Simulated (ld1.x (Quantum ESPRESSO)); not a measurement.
# Yb: generating and testing a TM potential

Aim: build the potential from the settings below, then test how well it stands in for the atom: other configurations, scattering, ghost states and the plane-wave cutoff that it needs.

The numbers are computed with ld1.x (Quantum ESPRESSO) 7.5 (PBE, scalar-relativistic, spin-unpolarised reference atom).

## Step 1: The design

Typed settings, in words:

| Quantity | Value |
| --- | --- |
| element | ytterbium (Yb, Z = 70) |
| type | norm-conserving Troullier–Martins (Kleinman–Bylander form) |
| frozen core | [Xe] |
| valence charge | 16 |
| reference configuration | 4f14 5d0 6s2 6p0 |
| partial waves | 6s (bound): rc 2.95 bohr; 6p (bound, empty): rc 3.35 bohr; 4f (bound): rc 0.95 bohr; 5d (bound, empty): rc 2.65 bohr |
| local potential | the d channel |
| core correction | a·sin(br)/r model core inside 0.80 bohr |

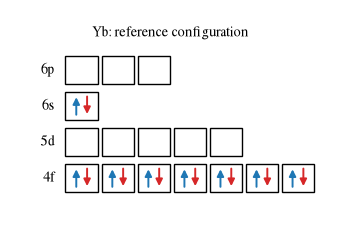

The outer shells as boxes. The arrows follow Hund's rule for the drawing; the calculation itself is spin-unpolarised.

## Step 2: Generation

Yb.in

```
 &input
   title='Yb', zed=70., rel=1, dft='PBE', iswitch=3,
   config='[Xe] 4f14 5d0 6s2 6p0',
   nld=4, rlderiv=3.65, eminld=-2.0, emaxld=5.0, deld=0.02
 /
 &inputp
   pseudotype=2, tm=.true., lloc=2,
   nlcc=.true., rcore=0.80,
   file_pseudopw='Yb.UPF', file_wfcaegen='ae.wfc', file_wfcncgen='nc.wfc', file_beta='beta', file_chi='chi'
 /
4
6S  1  0   2.00   0.00  2.95  2.95  0.0
6P  2  1   0.00   0.00  3.35  3.35  0.0
4F  4  3  14.00   0.00  0.95  0.95  0.0
5D  3  2   0.00   0.00  2.65  2.65  0.0
 &test
   configts(1)='4f14 5d0 6s2 6p0'
 /
```

The run is started by

```sh
ld1.x < Yb.in > Yb.out
```

What the program wrote to Yb.out (without the banner and most projector matrices):

```text
     Program LD1 v.7.5
     --------------------------- All-electron run ----------------------------

     Yb
     scalar relativistic calculation

     atomic number is 70.00
     dft =PBE   lsd =0 sic =0 latt =0  beta=0.20 tr2=1.0E-14
     Exchange-correlation= PBE
                           (   1   4   3   4   0   0   0)
     mesh =1269 r(mesh) =  99.63413 a.u. xmin = -7.00 dx = 0.01250
     1 Ry =  13.60569312 eV, c = 137.03599908

     n l     nl                  e(Ry)          e(Ha)          e(eV)
     1 0     1S 1( 2.00)     -4501.4844     -2250.7422    -61245.8154
     2 0     2S 1( 2.00)      -762.6556      -381.3278    -10376.4579
     2 1     2P 1( 6.00)      -672.0889      -336.0445     -9144.2359
     3 0     3S 1( 2.00)      -171.9014       -85.9507     -2338.8370
     3 1     3P 1( 6.00)      -144.6057       -72.3028     -1967.4603
     4 0     4S 1( 2.00)       -33.8182       -16.9091      -460.1197
     4 1     4P 1( 6.00)       -24.8609       -12.4305      -338.2503
     3 2     3D 1(10.00)      -111.3992       -55.6996     -1515.6638
     5 0     5S 1( 2.00)        -4.0368        -2.0184       -54.9231
     5 1     5P 1( 6.00)        -2.0154        -1.0077       -27.4211
     4 2     4D 1(10.00)       -13.0777        -6.5388      -177.9311
     4 3     4F 1(14.00)        -0.2214        -0.1107        -3.0118
     5 2     5D 1( 0.00)        -0.0489        -0.0245        -0.6658
     6 0     6S 1( 2.00)        -0.2880        -0.1440        -3.9184
     6 1     6P 1( 0.00)        -0.0813        -0.0406        -1.1057

     final scf error:  2.3E-15 reached in  38 iterations

     Etot =  -28119.618122 Ry,  -14059.809061 Ha, -382586.894903 eV

     Ekin =   30648.268580 Ry,   15324.134290 Ha,  416990.937056 eV
     Encl =  -69224.606105 Ry,  -34612.303052 Ha, -941848.747218 eV
     Eh   =   11042.278697 Ry,    5521.139348 Ha,  150237.855324 eV
     Exc  =    -585.559294 Ry,    -292.779647 Ha,   -7966.940066 eV

     normalization and overlap integrals

     s(1S/1S) =  1.000000  <r> =   0.0197  <r2> =    0.0005  r(max) =   0.0123
     s(2S/2S) =  1.000000  <r> =   0.0833  <r2> =    0.0082  r(max) =   0.0708
     s(2P/2P) =  1.000000  <r> =   0.0741  <r2> =    0.0067  r(max) =   0.0572
     s(3S/3S) =  1.000000  <r> =   0.2167  <r2> =    0.0537  r(max) =   0.1997
     s(3P/3P) =  1.000000  <r> =   0.2162  <r2> =    0.0542  r(max) =   0.1972
     s(4S/4S) =  1.000000  <r> =   0.4879  <r2> =    0.2688  r(max) =   0.4557
     s(4P/4P) =  1.000000  <r> =   0.5182  <r2> =    0.3057  r(max) =   0.4790
     s(3D/3D) =  1.000000  <r> =   0.1961  <r2> =    0.0451  r(max) =   0.1595
     s(5S/5S) =  1.000000  <r> =   1.2082  <r2> =    1.6466  r(max) =   1.0661
     s(5P/5P) =  1.000000  <r> =   1.4508  <r2> =    2.4071  r(max) =   1.2386
     s(4D/4D) =  1.000000  <r> =   0.5600  <r2> =    0.3644  r(max) =   0.4912
     s(4F/4F) =  1.000001  <r> =   0.7913  <r2> =    0.8865  r(max) =   0.4851
     s(5D/5D) =  1.000000  <r> =   3.9147  <r2> =   20.6167  r(max) =   2.1202
     s(6S/6S) =  1.000000  <r> =   3.9257  <r2> =   17.6385  r(max) =   3.2838
     s(6P/6P) =  1.000000  <r> =   5.8547  <r2> =   39.8916  r(max) =   4.6600

     ------------------------ End of All-electron run ------------------------

     --------------------- Generating NC pseudopotential ---------------------

      Generating local pot.: lloc=2, matching radius rcloc =   2.6500

      Computing core charge for nlcc:

       r > 0.81 : true rho core
       r < 0.81 : rho core = a sin(br)/r    a=  29.80  b=   3.11

      Integrated core pseudo-charge :  17.10

      Wfc   6S  rcut= 2.934  Using Troullier-Martins method

      Wfc   6P  rcut= 3.325  Using Troullier-Martins method

      Wfc   4F  rcut= 0.953  Using Troullier-Martins method

     ------------------- End of pseudopotential generation -------------------

     [... the all-electron block is printed once more ...]


     Computing logarithmic derivative in   3.65200
     Computing logarithmic derivative in   3.65200
     Computing the partial wave expansion
     R is outside the sphere for l=    0 j= 0.00
     R is outside the sphere for l=    1 j= 0.00
       no projector for channel:   2
     R is outside the sphere for l=    3 j= 0.00

     ---------------------- Testing the pseudopotential ----------------------

     Yb
     scalar relativistic calculation

     atomic number is 70.00   valence charge is 16.00
     dft =PBE   lsd =0 sic =0 latt =0  beta=0.20 tr2=1.0E-14
     mesh =1269 r(mesh) =  99.63413 xmin = -7.00 dx = 0.01250

     n l     nl             e AE (Ry)        e PS (Ry)    De AE-PS (Ry)
     4 3     4F   1(14.00)       -0.22136       -0.22130       -0.00007
     3 2     5D   1( 0.00)       -0.04894       -0.04894        0.00000
     1 0     6S   1( 2.00)       -0.28800       -0.28800        0.00000
     2 1     6P   1( 0.00)       -0.08127       -0.08127       -0.00000

     eps = 6.9E-15  iter = 10

     Etot =  -28119.618122 Ry,  -14059.809061 Ha, -382586.894903 eV
     Etotps =  -278.206738 Ry,    -139.103369 Ha,   -3785.195506 eV

     Ekin =     592.567652 Ry,     296.283826 Ha,    8062.293629 eV
     Encl =    -544.154350 Ry,    -272.077175 Ha,   -7403.597104 eV
     Ehrt =     247.914616 Ry,     123.957308 Ha,    3373.050189 eV
     Ecxc =     -76.762908 Ry,     -38.381454 Ha,   -1044.412569 eV
     (Ecc =     -31.481268 Ry,     -15.740634 Ha,    -428.324472 eV)
     Epseu=    -497.771748 Ry,    -248.885874 Ha,   -6772.529651 eV

     ---------------------- End of pseudopotential test ----------------------
```

It took 2.5 s on 1 thread of Neoverse-V2, shared host. (Generation and the later configuration tests together.)

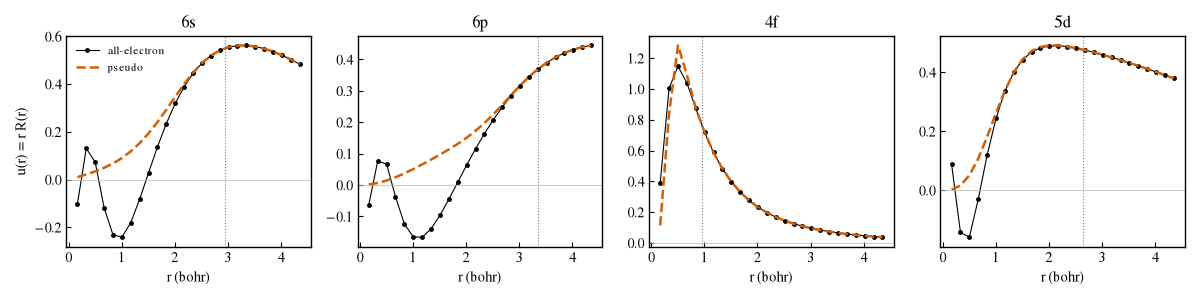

All-electron and pseudo partial waves (6s, 6p, 4f, 5d), with the matching radii dotted. The curves join 26 sampled radii, too few to resolve the innermost nodes.

(Continued in part 2 of 2.)
